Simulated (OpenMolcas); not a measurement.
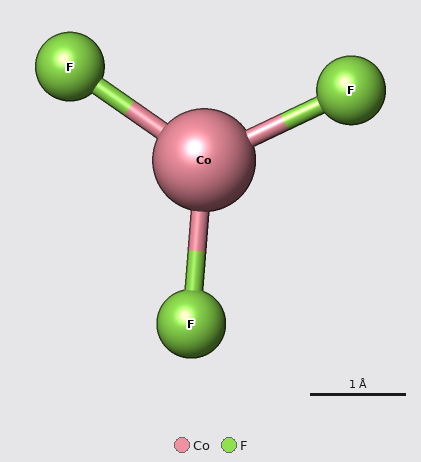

Figure 1. The input geometry (ball-and-stick view, seen at a tilt). Sticks mark near contacts. Bond lengths as drawn: Co–F 1.73 Å.

# Single-point calculation, with input and output: CoF$_{3}$ (part 1 of 2)

System: CoF$_{3}$, multiplicity 5, SMILES [F][Co]([F])[F].
Method: MC-PDFT (tPBE)/ANO-RCC-VDZP, DKH2 (OpenMolcas 26.06).

The geometry comes from this level: GFN2-xTB.

Log
```
--- Start Module: gateway ---

                                              &GATEWAY

                       available to each process: 1.9 GB of memory, 1 thread

++    Symmetry information:
      ---------------------

                    Character Table for C1

                             E
                    a        1  x, y, xy, Rz, z, xz, Ry, yz, Rx, I
--

++    Basis set information:
      ----------------------

      Basis set label: CO.ANO-RCC...5S4P2D1F.

      Electronic valence basis set:
      ------------------
      Associated Effective Charge  27.000000 au
      Associated Actual Charge     27.000000 au
      Nuclear Model: Point charge

      Shell  nPrim  nBasis  Cartesian Spherical Contaminant
         s      21       5        X
         p      15       4        X
         d      10       2                 X
         f       6       1                 X

      Basis set label: F.ANO-RCC...3S2P1D.

      Electronic valence basis set:
      ------------------
      Associated Effective Charge   9.000000 au
      Associated Actual Charge      9.000000 au
      Nuclear Model: Point charge

      Shell  nPrim  nBasis  Cartesian Spherical Contaminant
         s      14       3        X
         p       9       2        X
         d       4       1                 X
--

++    Molecular structure info:
      -------------------------

                    ************************************************
                    **** Cartesian Coordinates / bohr, angstrom ****
                    ************************************************

     Center  Label                x              y              z                     x              y              z
        1      CO1              0.000718      -0.001002      -0.000132              0.000380      -0.000530      -0.000070
        2      F2               3.266977      -0.050758       0.024737              1.728810      -0.026860       0.013090
        3      F3              -1.587956       2.854129      -0.032484             -0.840310       1.510340      -0.017190
        4      F4              -1.679740      -2.802369       0.007880             -0.888880      -1.482950       0.004170

                    ***************************************
                    *    InterNuclear Distances / bohr    *
                    ***************************************

               1 CO1           2 F2            3 F3            4 F4
    1 CO1      0.000000
    2 F2       3.266733        0.000000
    3 F3       3.267522        5.657916        0.000000
    4 F4       3.266751        5.660535        5.657387        0.000000

                    *******************************************
                    *    InterNuclear Distances / angstrom    *
                    *******************************************

               1 CO1           2 F2            3 F3            4 F4
    1 CO1      0.000000
    2 F2       1.728681        0.000000
    3 F3       1.729098        2.994040        0.000000
    4 F4       1.728690        2.995426        2.993760        0.000000
--

            Nuclear Potential Energy            266.08373897 au

--- Stop Module: gateway /rc=_RC_ALL_IS_WELL_ ---
--- Module gateway spent 2 seconds ---

--- Start Module: seward ---

                                              &SEWARD

                       available to each process: 1.9 GB of memory, 1 thread

               SEWARD will generate:
                  Multipole Moment integrals up to order  2
                  Kinetic Energy integrals
                  Nuclear Attraction integrals (point charge)
                  One-Electron Hamiltonian integrals
                  Velocity integrals
                  Relativistic Douglas-Kroll-Hess integrals:
                    - Parametrization         : EXP
                    - DKH order of Hamiltonian: 2
                    - DKH order of Properties : 0
                         - multipole moment operators
                         - electric potential operators
                         - contact operators
                  Orbital angular momentum around (  0.0002  -0.0003  -0.0000 )
                  Velocity quadrupole around (  0.0002  -0.0003  -0.0000 )
                  Atomic mean-field integrals
                  RI decomposed two-electron repulsion integrals stored Cholesky style
                   - acCD auxiliary basis
                   - CD Threshold:   1.00E-04

                   Integrals are discarded if absolute value <: 1.00E-14
                   Integral cutoff threshold is set to       <: 1.00E-16

            Nuclear Potential Energy            266.08373897 au

      Basis set specifications :
      Symmetry species         a
      Basis functions           76

--- Stop Module: seward /rc=_RC_ALL_IS_WELL_ ---
--- Module seward spent 2 seconds ---

--- Start Module: rasscf ---

                                              &RASSCF

                       available to each process: 1.9 GB of memory, 1 thread

      Header of the ONEINT file:
      --------------------------

      OrdInt status: non-squared

      Cartesian coordinates in angstrom:
      -----------------------------------------------------
      No.  Label        X            Y            Z
      -----------------------------------------------------
       1   CO1        0.00038000  -0.00053000  -0.00007000
       2   F2         1.72881000  -0.02686000   0.01309000
       3   F3        -0.84031000   1.51034000  -0.01719000
       4   F4        -0.88888000  -1.48295000   0.00417000
      -----------------------------------------------------
      Nuclear repulsion energy =  266.08373897

++    Wave function specifications:
      -----------------------------

      Number of closed shell electrons          42
      Number of electrons in active shells      12
      Max number of holes in RAS1 space          0
      Max nr of electrons in RAS3 space          0
      Number of inactive orbitals               21
      Number of active orbitals                  8
      Number of secondary orbitals              47
      Spin quantum number                      2.0
      State symmetry                             1
--

++    Orbital specifications:
      -----------------------

      Symmetry species                           1
                                                 a
      Frozen orbitals                            0
      Inactive orbitals                         21
      Active orbitals                            8
      RAS1 orbitals                              0
      RAS2 orbitals                              8
      RAS3 orbitals                              0
      Secondary orbitals                        47
      Deleted orbitals                           0
      Number of basis functions                 76
--

++    CI expansion specifications:
      ----------------------------

      Number of CSFs                            70
      Number of determinants                    70
      Number of root(s) required                 1
      Root chosen for geometry opt.              1
      CI root used                               1

      highest root included in the CI            1
      max. size of the explicit Hamiltonian     70
--

++    Optimization specifications:
      ----------------------------

      RASSCF algorithm: LK RI/DF
      Maximum number of macro iterations       200
      Maximum number of SX iterations          100
      Threshold for RASSCF energy            1.000E-08
      Threshold for max MO rotation          1.000E-01
      Threshold for max BLB element          1.000E-04
      Level shift parameter                  5.000E-01
      Make Quasi-Newton update
--

      The MO-coefficients are taken from the file:
      step2.RasOrb
      Title: RASSCF average (pseudo-natural) orbitals

      Total molecular charge    0.00

      ************************************************************************************************************************
      *                                            Wave function control section                                             *
      ************************************************************************************************************************

                                         RASSCF iterations: Energy and convergence statistics
                                         ----------------------------------------------------

          iter iter root      energy       change     param      element    value   shift minimum  type update hh:mm:ss
 Nr of preliminary CI iterations:   1
      Total energies have been shifted. Add                -1000.00 au
        1   1    4    1  -690.58091320    0.00E+00  -3.93E-04   16  44 1 -1.54E-05   0.31   0.00    SX    NO    0:00:00
        2   1    4    1  -690.58091321   -2.73E-09  -1.59E-04   18  28 1  9.39E-06   0.31   0.00    SX    NO    0:00:00
        3   1    4    1  -690.58091321   -5.82E-10   1.77E-04   17  32 1  3.57E-06   0.31   0.00    SX    NO    0:00:00
        4   1    4    1  -690.58091321   -2.41E-10  -9.28E-05   18  28 1  3.81E-06   0.31   0.00    SX    NO    0:00:00
      Convergence after  4 iterations
        5   1    4    1  -690.58091321   -1.53E-10  -9.28E-05   16  29 1 -3.09E-06   0.31   0.00    SX    NO    0:00:00

      ************************************************************************************************************************
                                                      Wave function printout:
                       occupation of active orbitals, and spin coupling of open shells (u,d: Spin up or down)
      ************************************************************************************************************************

      Note: transformation to natural orbitals
      has been made, which may change the order of the CSFs.

      printout of CI-coefficients larger than  0.05 for root  1
      energy=   -1690.580913
      conf/sym  11111111     Coeff  Weight
             1  2222uuuu   0.99692 0.99384
            49  uu222u2u  -0.05119 0.00262

      Natural orbitals and occupation numbers for root  1
      sym 1:   1.995544   1.995546   1.998147   1.998143   1.004453   1.001860   1.004451   1.001856

      ************************************************************************************************************************
      *                                                    Final results                                                     *
      ************************************************************************************************************************

++    Final optimization conditions:
      ------------------------------

      Average CI energy                           -1690.58091321
      RASSCF energy for state  1                  -1690.58091321
      Super-CI energy                                -0.00000000
      RASSCF energy change                           -0.00000000
      Max change in MO coefficients               5.668E-05
      Max non-diagonal density matrix element    -9.281E-05
      Maximum BLB matrix element                 -3.089E-06
      (orbital pair  16,  29 in symmetry   1)
      Norm of electronic gradient            6.190E-06
--

      Final state energy(ies):
      ------------------------

::    RASSCF root number  1 Total energy:  -1690.58091321

++    Molecular orbitals:
      -------------------

      Pseudonatural active orbitals and approximate occupation numbers

      MOLECULAR ORBITALS FOR SYMMETRY SPECIES 1: a

      INDEX  ENERGY  OCCUPATION COEFFICIENTS ...
          1 -286.0441    2.0000
                 1 CO1    1s     ( 1.0000)
          2  -35.7733    2.0000
                 2 CO1    2s     ( 1.0000)
          3  -30.5461    2.0000
                 6 CO1    2px    ( 0.8940)  10 CO1    2py    ( 0.4481)
          4  -30.5461    2.0000
                 6 CO1    2px    (-0.4481)  10 CO1    2py    ( 0.8939)
          5  -30.5344    2.0000
                14 CO1    2pz    ( 0.9999)
          6  -26.3152    2.0000
                35 F2     1s     ( 0.9999)
          7  -26.3152    2.0000
                63 F4     1s     ( 0.9999)
          8  -26.3151    2.0000
                49 F3     1s     ( 1.0000)
          9   -4.9351    2.0000
                 3 CO1    3s     (-0.9996)
         10   -3.3379    2.0000
                 7 CO1    3px    (-0.2365)  11 CO1    3py    ( 0.9706)
         11   -3.3379    2.0000
                 7 CO1    3px    ( 0.9706)  11 CO1    3py    ( 0.2366)
         12   -3.3309    2.0000
                15 CO1    3pz    ( 0.9996)
         13   -1.5961    2.0000
                36 F2     2s     (-0.5592)  50 F3     2s     (-0.5531)  64 F4     2s     (-0.5589)
         14   -1.5769    2.0000
                36 F2     2s     ( 0.7105)  64 F4     2s     (-0.6787)
         15   -1.5768    2.0000
                36 F2     2s     ( 0.3703)  50 F3     2s     (-0.8048)  64 F4     2s     ( 0.4263)
         16   -0.9240    2.0000
                22 CO1    3d0    (-0.9480)  36 F2     2s     (-0.1090)  38 F2     2px    (-0.1413)  50 F3     2s     (-0.1091)
                54 F3     2py    (-0.1235)  64 F4     2s     (-0.1091)  68 F4     2py    ( 0.1212)
         17   -0.6999    2.0000
                 3 CO1    3s     (-0.1420)   4 CO1    4s     ( 0.1474)  22 CO1    3d0    ( 0.3047)  38 F2     2px    (-0.5083)
                52 F3     2px    ( 0.2470)  54 F3     2py    (-0.4438)  66 F4     2px    ( 0.2628)  68 F4     2py    ( 0.4353)

         18   -0.6832    2.0000
                38 F2     2px    (-0.4488)  40 F2     2py    ( 0.1956)  52 F3     2px    ( 0.4783)  54 F3     2py    ( 0.3828)
                66 F4     2px    ( 0.1795)  68 F4     2py    (-0.5163)
         19   -0.6832    2.0000
                38 F2     2px    ( 0.1511)  40 F2     2py    ( 0.5897)  52 F3     2px    ( 0.3413)  54 F3     2py    (-0.3402)
                66 F4     2px    (-0.5564)
         20   -0.6698    2.0000
                42 F2     2pz    ( 0.5555)  56 F3     2pz    ( 0.5550)  70 F4     2pz    ( 0.5553)
         21   -0.6496    2.0000
                40 F2     2py    (-0.5864)  52 F3     2px    ( 0.5151)  54 F3     2py    ( 0.2866)  66 F4     2px    (-0.5034)
                68 F4     2py    ( 0.3012)
         22   -0.7584    1.9955
                18 CO1    3d2-   ( 0.2937)  26 CO1    3d2+   ( 0.1497)  38 F2     2px    (-0.2433)  40 F2     2py    ( 0.4069)
                52 F3     2px    (-0.2508)  54 F3     2py    ( 0.5277)  66 F4     2px    (-0.1412)  68 F4     2py    ( 0.4752)

         23   -0.7584    1.9955
                18 CO1    3d2-   ( 0.1496)  26 CO1    3d2+   (-0.2935)  38 F2     2px    ( 0.5325)  40 F2     2py    ( 0.1820)
                52 F3     2px    ( 0.4120)  54 F3     2py    ( 0.1730)  66 F4     2px    ( 0.4658)  68 F4     2py    ( 0.2807)
```

Time and hardware: the OpenMolcas run behind this (4 atoms in its input) took 8.1 s (wall time) on one thread of Arm Neoverse V2. Command: `pymolcas step3.input > step3.log`. The host was shared, so the time is rough.
